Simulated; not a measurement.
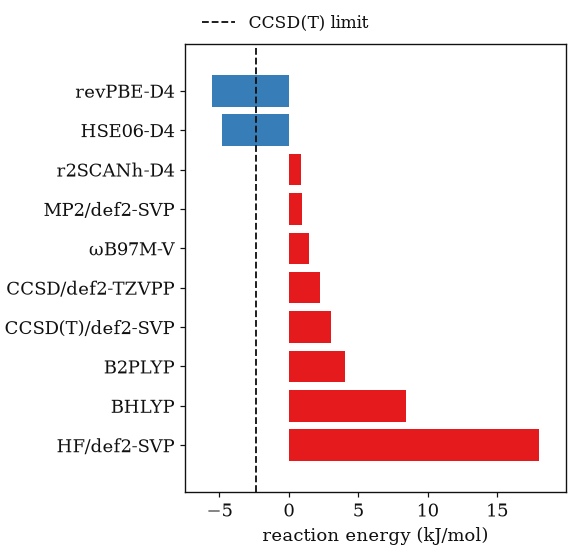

Electronic reaction energy of CH₅B₂F (CBBF) + NH₃ (N) → CH₇B₂N (CBBN) + HF (F) (SMILES in brackets) at several levels (functionals in def2-TZVPP unless a basis is named), isolated molecules at PBE0-D4 triple-zeta geometries, minima by their frequencies, no zero-point or thermal terms. The line is frozen-core CCSD(T) at the basis limit (MP2 extrapolated from triple and quadruple zeta, plus CCSD(T) less MP2 in a smaller set). B2PLYP holds a correlation term that converges slowly with the basis, so part of the distance to the limit is basis error. No dispersion term is added to B2PLYP and BHLYP. The distance of MP2/def2-SVP, CCSD/def2-TZVPP, CCSD(T)/def2-SVP and HF/def2-SVP to the limit includes basis error.

### Which level comes closest to the line (CCSD(T) limit), and which misses most?

Closest HSE06-D4 (−4.8 kJ/mol), against −2.3 kJ/mol; farthest HF/def2-SVP (18.0 kJ/mol).

### Give the values.

```csv
level,kJ/mol,less CCSD(T) limit
revPBE-D4,−5.6,−3.2
HSE06-D4,−4.8,−2.5
r2SCANh-D4,0.9,3.2
MP2/def2-SVP,1.0,3.3
ωB97M-V,1.5,3.8
CCSD/def2-TZVPP,2.2,4.6
CCSD(T)/def2-SVP,3.0,5.4
B2PLYP,4.1,6.4
BHLYP,8.4,10.8
HF/def2-SVP,18.0,20.4
CCSD(T) limit,−2.3,0.0
```

Caveats: one conformer of each flexible molecule.
